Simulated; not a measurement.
**Ge2H2O2: density, localisation and related maps**

```
atom    x (Å)    y (Å)    z (Å)
  Ge   0.9535   1.0594   0.2134
  Ge  -0.4341  -0.4011  -1.9442
   O   0.4232   1.2171  -1.4291
   O   0.0345  -0.6075   0.1393
   H  -1.9092   0.1098  -1.5678
   H   0.0567  -1.3526   0.7508
```

Geometry: PBE0-D3(BJ)/def2-SVP.

Level of theory: isolated molecule in a Gaussian basis; Kohn-Sham density functional theory, functional PBE0.

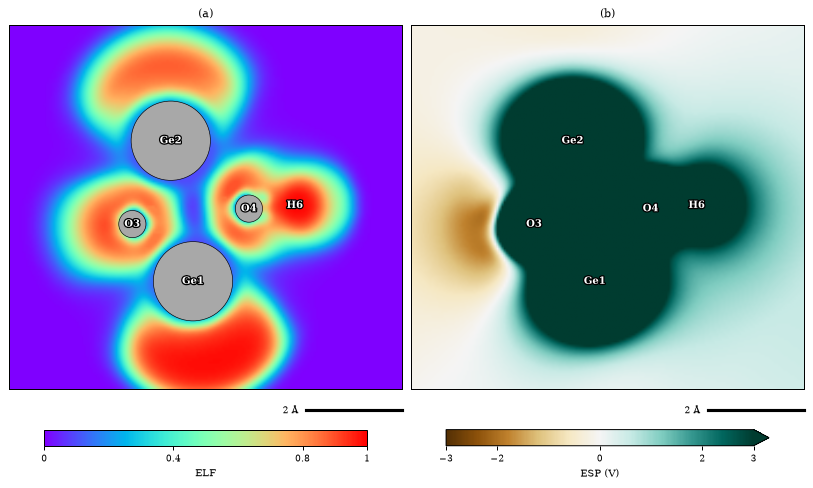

Figure 1. (a) ELF; (b) electrostatic potential on the plane of atoms O3, Ge2 and O4. Grey discs cover the atomic cores in the ELF map.

Q: What do the fields say about this system?

A:
- The plane passes through Ge, O and H nuclei.
- Ge–O (1.73 Å): the ELF peaks at about 0.85 in the valence shell of O, 0.6 Å from its nucleus, and is about 0.25 at the midpoint.
- O–H (0.96 Å): the ELF climbs to about 1 towards the hydrogen, as it does in any bond to H; an ordinary covalent bond to hydrogen.
- Ge–O (1.90 Å): the ELF peaks at about 0.85 in the valence shell of O, 0.6 Å from its nucleus, and is about 0.35 at the midpoint.
- The ELF also peaks beside O3, away from the bonds: lone-pair regions.
- In this plane, outside the dense part of the molecule, the potential is most negative (−2.0 V) near O3.

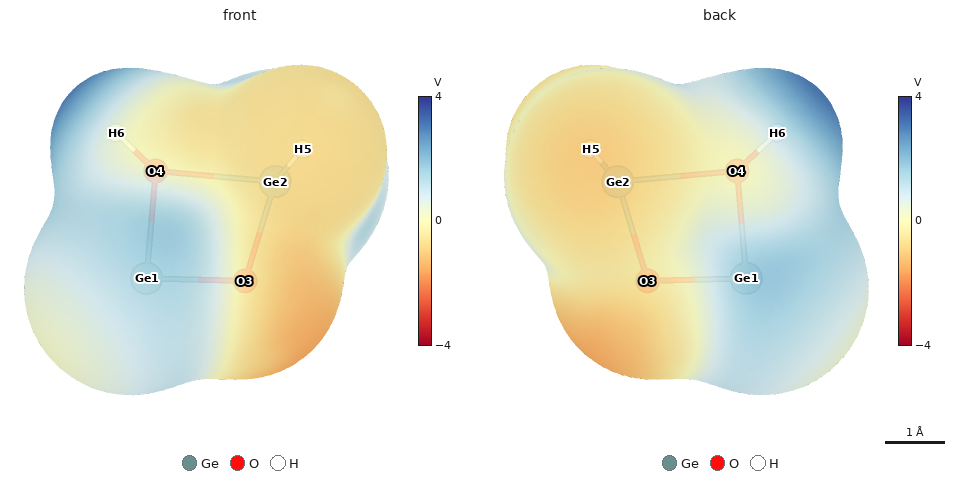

Figure 2. The molecular electrostatic potential painted on the density surface at 0.002 e/bohr³, seen from the front and from behind; the colour scale runs from red (negative) to blue (positive).

Q: Which sites attract a positive test charge, and which a negative one?

A: A positive charge is drawn to the negative regions and a negative charge to the positive ones. The most negative region (about −1.6 V, or −37 kcal/mol for a unit charge) lies over O3, the most positive (about +3.0 V, or +69 kcal/mol for a unit charge) over H6. O3 is a likely acceptor of a hydrogen bond.

Q: What dipole moment does the calculation give?

A: Its dipole moment is 3.42 D.

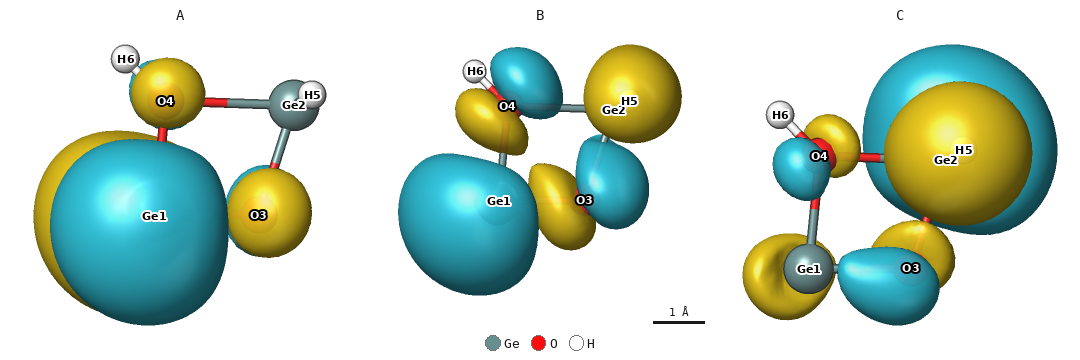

Figure 3. Three frontier orbitals at ±0.08 Å⁻³ᐟ² (yellow and cyan are the two phases), in no order.

Q: Which picture is the HOMO−1, the HOMO and the LUMO?

A: B is the HOMO−1 (−8.04 eV). Its weight (Hirshfeld) is mainly on Ge1 (about 50 %), O3 (about 20 %), O4 (about 10 %), Ge2 (about 10 %) and H5 (about 5 %). C is the HOMO (−6.02 eV). It lies mainly on Ge2 (about 65 %), H5 (about 20 %), O3 (about 5 %) and Ge1 (about 5 %). A is the LUMO (−2.01 eV). By Hirshfeld shares it lies mainly on Ge1 (about 80 %) and O3 (about 10 %).

Q: What is the HOMO–LUMO gap?

A: 4.01 eV between the orbital energies.

Run time: the run behind this (6 atoms in its input) took 14 s of wall time on one thread of Intel Xeon 6975P-C (Granite Rapids). Launch command: `dft run input.yaml --threads 1 --pin off --max-ram 2610MiB --events-out events.jsonl --progress --plain --runs-dir runs`. The host was shared with other jobs. The program was a development build.
